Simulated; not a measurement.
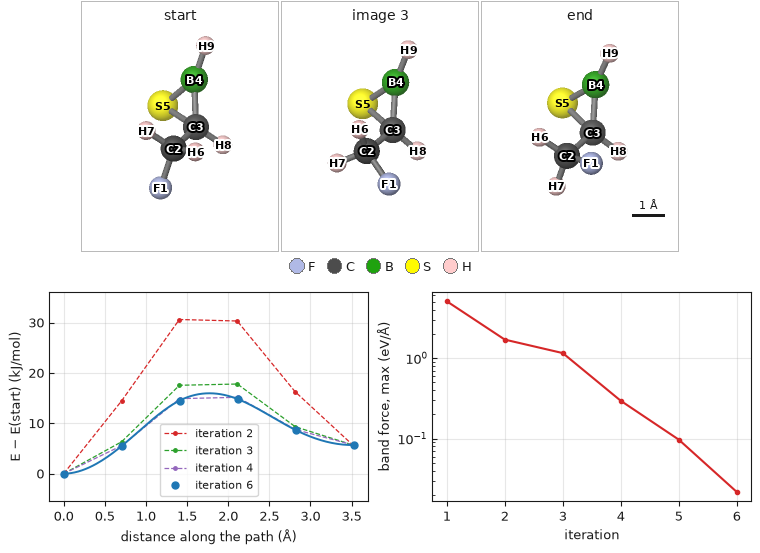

A nudged-elastic-band calculation for C₂H₄BFS. Images are numbered from 0 (start) to 5 (end). The plot follows the band through its iterations. The picture is a ball-and-stick view, seen from a free direction.

Computed with RKS r2SCANh-D4/def2-SVP. Settings: 4 movable images; no climbing image; force threshold 0.05 eV/Å; iteration limit 60; starting path through a guess of the saddle point.

Q: How did the profile develop, and is the result final?

A: The run is converged, with reservations. The band converged in 6 iterations. The largest component of the band force went from 5.1 to 0.022 eV/Å. No image climbed, so unless symmetry puts the highest image on the saddle point, the true maximum along this path can be higher. The first iteration put the highest image at 110.0 kJ/mol. The highest point, image 3, lies 14.8 kJ/mol above the start and 9.1 kJ/mol above the end; the end is at +5.7 kJ/mol relative to the start.

The run took 92 s on 2 threads of Arm Neoverse V1 (shared host), peak memory 0.21 GiB.
